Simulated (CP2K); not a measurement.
# CH4SSi (SMILES C1[SiH2]S1), step by step

Wanted: a geometry optimisation (AM1), then a short trajectory (AM1) of CH4SSi. 

The results are computed with CP2K 2026.2.

6 further runs of the same task are left out: 6 set aside as unsound or not needed.

## Step 1: Starting point

CH4SSi has 7 atoms, charge 0, and is taken as a singlet. As SMILES, `C1[SiH2]S1`. The shape is that of a GFN2-xTB optimisation. The run starts from this shape.

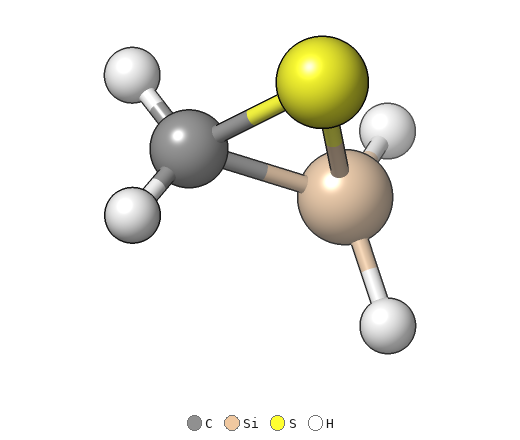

Viewed from a chosen angle; carbon grey, silicon light orange, sulfur yellow, hydrogen white.

## Step 2: A structure relaxation at AM1 (run 1)

Contents of run.inp:

```
&FORCE_EVAL
  METHOD QUICKSTEP
  &DFT
    CHARGE 0
    MULTIPLICITY 1
    ! Quickstep
    &QS
      METHOD AM1
      EPS_DEFAULT 1.0E-10
      &SE
        &COULOMB
          CUTOFF [angstrom] 50
          RC_RANGE [angstrom] 0
        &END COULOMB
        &EXCHANGE
          CUTOFF [angstrom] 50
          RC_RANGE [angstrom] 0
        &END EXCHANGE
      &END SE
    &END QS
    &POISSON
      PERIODIC NONE
      POISSON_SOLVER ANALYTIC
    &END POISSON
    &SCF
      SCF_GUESS ATOMIC
      EPS_SCF 1.0E-07
      MAX_SCF 150
      ADDED_MOS 4
      &DIAGONALIZATION
        ALGORITHM STANDARD
      &END DIAGONALIZATION
      &MIXING
        METHOD DIRECT_P_MIXING
        ALPHA 0.4
      &END MIXING
    &END SCF
    &PRINT
      &MOMENTS
        PERIODIC F
        REFERENCE COM
        MAX_MOMENT 1
      &END MOMENTS
      &MULLIKEN OFF
      &END MULLIKEN
      &HIRSHFELD OFF
      &END HIRSHFELD
    &END PRINT
  &END DFT
  &SUBSYS
    &CELL
      ABC [angstrom] 19.7 18.7 19.1
      PERIODIC NONE
    &END CELL
    &COORD
      C      8.915465     9.282315     9.001795
      Si    10.381735     9.647055    10.104895
      S      9.061985     7.997325    10.335925
      H      9.052675     8.861305     8.015855
      H      8.001145     9.852025     9.085715
      H     10.237565    10.702675    11.084145
      H     11.698855     9.329505     9.594745
    &END COORD
  &END SUBSYS
&END FORCE_EVAL
&MOTION
  &GEO_OPT
    OPTIMIZER LBFGS
    MAX_ITER 100
    MAX_FORCE 4.5E-04
    RMS_FORCE 3.0E-04
  &END GEO_OPT
  ! extra output
  &PRINT
    &TRAJECTORY
      &EACH
        GEO_OPT 1
      &END EACH
    &END TRAJECTORY
    &FORCES ON
      &EACH
        GEO_OPT 1
      &END EACH
    &END FORCES
    &RESTART OFF
    &END RESTART
    &RESTART_HISTORY OFF
    &END RESTART_HISTORY
  &END PRINT
&END MOTION
&GLOBAL
  PROJECT run
  RUN_TYPE GEO_OPT
  PRINT_LEVEL LOW
&END GLOBAL
```

Launch:

```bash
OMP_NUM_THREADS=1 cp2k.psmp run.inp > run.out
```

The log of the run:

```text
CP2K| version string:                                       CP2K version 2026.2
[...]
 GLOBAL| Method name                                                        CP2K
[...]
 GLOBAL| Run type                                                        GEO_OPT
[...]
                             - Atoms:                                          7
[...]
                             - Spherical basis functions:                     16
[...]
 Number of electrons:                                                         18
[...]
     1 P_Mix/Diag. 0.40E+00    0.0     0.75948651       -13.4680767456 -1.35E+01
[...]
  *** SCF run converged in    22 steps ***
[...]
 ENERGY| Total FORCE_EVAL ( QS ) energy [hartree]            -16.900294729113373
[...]
 OPT| Step number                                                              1
[...]
 OPT| Total energy [hartree]                                      -16.9071501816
[...]
 OPT| Step number                                                              8
[...]
 OPT| Total energy [hartree]                                      -16.9127137675
[...]
 OPT| Step number                                                              9
[...]
 OPT| Total energy [hartree]                                      -16.9127167380
[...]
 ***                    GEOMETRY OPTIMIZATION COMPLETED                      ***
[...]
    15 DIIS/Diag.  0.45E-07    0.0     0.00000007       -16.9127167380 -2.49E-14
  *** SCF run converged in    15 steps ***
  Core-core repulsion energy [eV]:                            764.78468177486241
  Core Hamiltonian energy [eV]:                              -712.17161966044250
  Two-electron integral energy [eV]:                        -1025.66297866013338
  Electronic energy [eV]:                                   -1225.00310899050919
  Total energy [eV]:                                         -460.21842721564673
  Atomic reference energy [eV]:                               461.16296488610061
  Heat of formation [kcal/mol]:                                21.78155785428006
[...]
 SE_DIPOLE| Moment [Debye]         -1.58984981      -2.45746736       0.71277610
 SE_DIPOLE| Derivative [a.u.]       0.00000000       0.00000000       0.00000000
 ENERGY| Total FORCE_EVAL ( QS ) energy [hartree]            -16.912716738026610
[...]
```

It took 1.4 s on 1 thread of AMD EPYC 7R43 (Zen 3), shared host; peak memory 0.18 GiB.

The path in brief:

```csv
step,energy from the first frame kept (eV),largest force (eV/Å)
1,0.0000,1.1457
2,-0.0844,0.6707
3,-0.1258,0.3679
4,-0.1361,0.3101
5,-0.1424,0.3206
6,-0.1506,0.1963
7,-0.1512,0.0833
8,-0.1514,0.0388
9,-0.1515,0.0150
10,-0.1515,0.0150
```

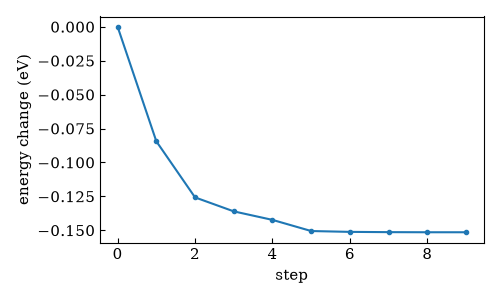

Energy along the run.

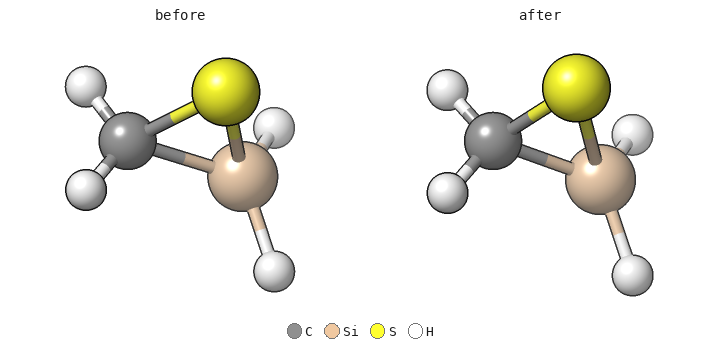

Before and after, at one scale.

After the run. Bond lengths: C1–Si2 1.814 Å, C1–S3 1.777 Å, C1–H4 1.107 Å, C1–H5 1.108 Å, Si2–H6 1.454 Å, Si2–H7 1.454 Å. Angles: Si2–C1–S3 80.2°, C1–Si2–H6 120.0°, C1–Si2–H7 120.0°, Si2–C1–H4 119.4°, Si2–C1–H5 119.4°, S3–C1–H4 113.8°, S3–C1–H5 113.8°, H6–Si2–H7 114.6°, H4–C1–H5 107.9°. A long bond or contact: Si2–S3 2.314 Å.

## Step 3: A short trajectory at AM1 (LANGEVIN dynamics) (run 2)

Contents of run.inp:

```
&GLOBAL
 PROJECT run
 RUN_TYPE MD
 PRINT_LEVEL LOW
 SEED 8673
&END GLOBAL

&FORCE_EVAL
 METHOD Quickstep
 &DFT
  CHARGE 0
  MULTIPLICITY 1
  &QS
   METHOD AM1
   EPS_DEFAULT 1.0E-10
   &SE
    &COULOMB
     CUTOFF [angstrom] 50
     RC_RANGE [angstrom] 0
    &END COULOMB
    &EXCHANGE
     CUTOFF [angstrom] 50
     RC_RANGE [angstrom] 0
    &END EXCHANGE
   &END SE
  &END QS
  &POISSON
   PERIODIC NONE
   POISSON_SOLVER ANALYTIC
  &END POISSON
  &SCF
   SCF_GUESS ATOMIC
   EPS_SCF 1.0E-07
   MAX_SCF 150
   ADDED_MOS 4
   &DIAGONALIZATION
    ALGORITHM STANDARD
   &END DIAGONALIZATION
   &MIXING
    METHOD DIRECT_P_MIXING
    ALPHA 0.4
   &END MIXING
  &END SCF
  &PRINT
   &MOMENTS
    PERIODIC F
    REFERENCE COM
    MAX_MOMENT 1
   &END MOMENTS
   &MULLIKEN OFF
   &END MULLIKEN
   &HIRSHFELD OFF
   &END HIRSHFELD
  &END PRINT
 &END DFT
 &SUBSYS
  &CELL
   ABC [angstrom] 19.7 18.9 19
   PERIODIC NONE
  &END CELL
  &COORD
   C      8.907558     9.341443     9.040582
   Si    10.351462     9.790512    10.043509
   S      8.873117     8.020520    10.228868
   H      9.055254     8.999938     7.997528
   H      8.007698     9.986658     9.063489
   H     10.260911    10.879480    11.002472
   H     11.692302     9.532925     9.544002
  &END COORD
 &END SUBSYS
&END FORCE_EVAL

&MOTION
 &MD
  ENSEMBLE LANGEVIN
  STEPS 80
  TIMESTEP 0.5
  TEMPERATURE 100
  &LANGEVIN
   GAMMA 0.01
  &END LANGEVIN
 &END MD
 &PRINT
  &TRAJECTORY
   &EACH
    MD 1
   &END EACH
  &END TRAJECTORY
  &FORCES ON
   &EACH
    MD 1
   &END EACH
  &END FORCES
  &RESTART OFF
  &END RESTART
  &RESTART_HISTORY OFF
  &END RESTART_HISTORY
 &END PRINT
&END MOTION
```

Launch:

```bash
OMP_NUM_THREADS=1 cp2k.psmp -i run.inp -o run.out
```

The log of the run:

```text
CP2K| version string:                                       CP2K version 2026.2
[...]
 GLOBAL| Method name                                                        CP2K
[...]
 GLOBAL| Run type                                                             MD
[...]
                             - Atoms:                                          7
[...]
                             - Spherical basis functions:                     16
[...]
 Number of electrons:                                                         18
[...]
     1 P_Mix/Diag. 0.40E+00    0.0     0.78067835       -13.4891295223 -1.35E+01
[...]
  *** SCF run converged in    23 steps ***
[...]
 ENERGY| Total FORCE_EVAL ( QS ) energy [hartree]            -16.912716738239247
[...]
 MD| Step number                                                               1
[...]
    14 DIIS/Diag.  0.65E-07    0.0     0.00000008       -16.9113760330 -4.26E-14
  *** SCF run converged in    14 steps ***
  Core-core repulsion energy [eV]:                            761.57736686008832
  Core Hamiltonian energy [eV]:                              -712.15497688481412
  Two-electron integral energy [eV]:                        -1019.20866950264326
  Electronic energy [eV]:                                   -1221.75931163613586
  Total energy [eV]:                                         -460.18194477604743
  Atomic reference energy [eV]:                               461.16296488610061
  Heat of formation [kcal/mol]:                                22.62286296434128
[...]
 SE_DIPOLE| Moment [Debye]         -1.56829282      -2.47559956       0.68256668
 SE_DIPOLE| Derivative [a.u.]       0.00013440      -0.00002383       0.00003996
 ENERGY| Total FORCE_EVAL ( QS ) energy [hartree]            -16.911376032982322
[...]
 MD| Temperature [K]                             126.653633           100.287803
[...]
```

Run time: 3.6 s. Hardware: 1 thread of AMD EPYC 7R43 (Zen 3), shared host; peak memory 0.18 GiB.

The path in brief:

```csv
step,potential energy change (eV),largest force (eV/Å),temperature (K)
0,0.0000,0.0150,100
4,0.0089,0.4917,101
8,0.0189,0.4837,84
12,0.0221,0.4824,102
16,0.0291,0.6461,84
20,0.0390,0.7918,87
24,0.0464,0.9447,78
28,0.0471,0.9786,80
32,0.0547,0.9031,94
36,0.0578,0.7500,92
40,0.0511,0.9354,96
44,0.0430,0.8468,118
48,0.0416,0.7375,115
52,0.0451,0.8349,107
56,0.0402,0.9466,108
60,0.0374,0.6263,112
64,0.0495,0.7587,94
68,0.0405,0.7526,107
72,0.0409,1.1123,127
76,0.0445,1.1101,115
80,0.0365,0.6166,127
```

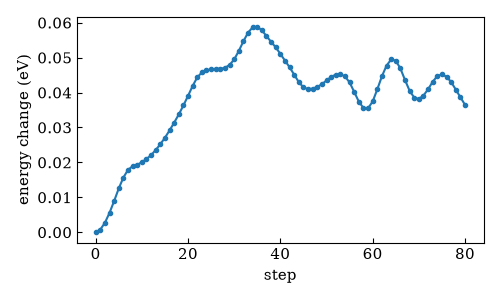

Energy along the run.

## Step 4: Outcome

| quantity | value |
| --- | --- |
| run 1, AM1: total energy at the end | -16.91272 Eh |
| run 1, AM1: dipole moment | 3.01 D |
| run 1, AM1: heat of formation | 21.8 kcal/mol |
| run 2, AM1: potential energy of the last frame | -16.91138 Eh |

In words: The optimisation (run 1, AM1) took 9 steps. The run spans only 40 fs, so it is not equilibrated: the temperature averages 110 K over its second half, against 100 K at the start.
